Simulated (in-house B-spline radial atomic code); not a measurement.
Level of theory: scalar-relativistic (spin-free one-electron X2C) TPSS, spin-polarised, spherical fractional occupations, Fermi nucleus, basis-set limit. Computed with an in-house B-spline radial code. The occupation of the 6d shell is varied from Ts⁺ ([Rn] 5f14 6d9 7s2 7p5 (high spin)) to Ts ([Rn] 5f14 6d10 7s2 7p5 (high spin)), with spherical fractional occupations. Wanted, and plotted below: the total energy less the straight line between the end points.

The curve is convex (below the straight line), with the largest deviation among the points computed, −1.43 eV, at 0.5. The end points differ by 36.2 eV, the energy to take the electron out. Convexity is the mark of the delocalisation error, which puts fractional charges too low; for p, d and f shells the spherical spreading of the fraction adds to it. The shell lies under occupied ones, so the straight line is a guide here rather than an exact condition.

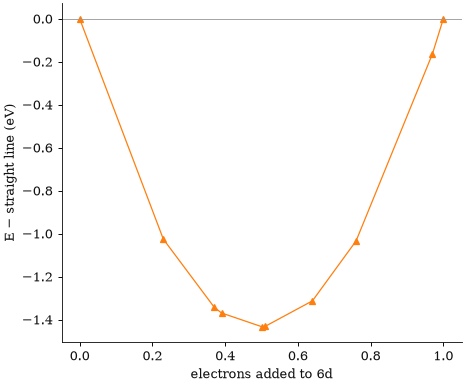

Run times: 10 timed runs behind this needed 0.44 to 0.62 s of wall time each (median 0.46 s), on one thread (processor not recorded).
